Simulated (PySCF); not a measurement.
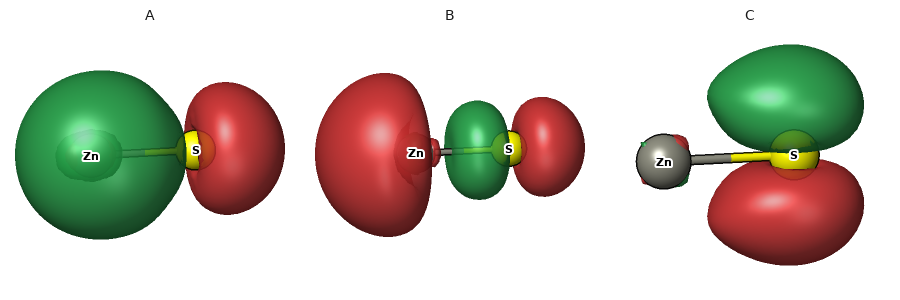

Figure. ZnS. Three frontier orbitals, each drawn at the value that holds 80 % of its norm (green and red are the two phases), in no order; of a degenerate pair one member is drawn.

These are results of PBE0/def2-SVP, non-relativistic Hamiltonian with scalar-relativistic core potentials where named, at a bond length of 2.060 Å (PySCF), not measurements.

**Name the orbitals and rank them from lowest to highest energy.**

Orbital A: σ, occupied, −8.28 eV; shared between the atoms (Zn 50 %, S 50 %).
Orbital C: π, occupied, −5.88 eV; mainly on S (90 %).
Orbital B: σ, empty, −3.64 eV; shared between the atoms (Zn 70 %, S 30 %).
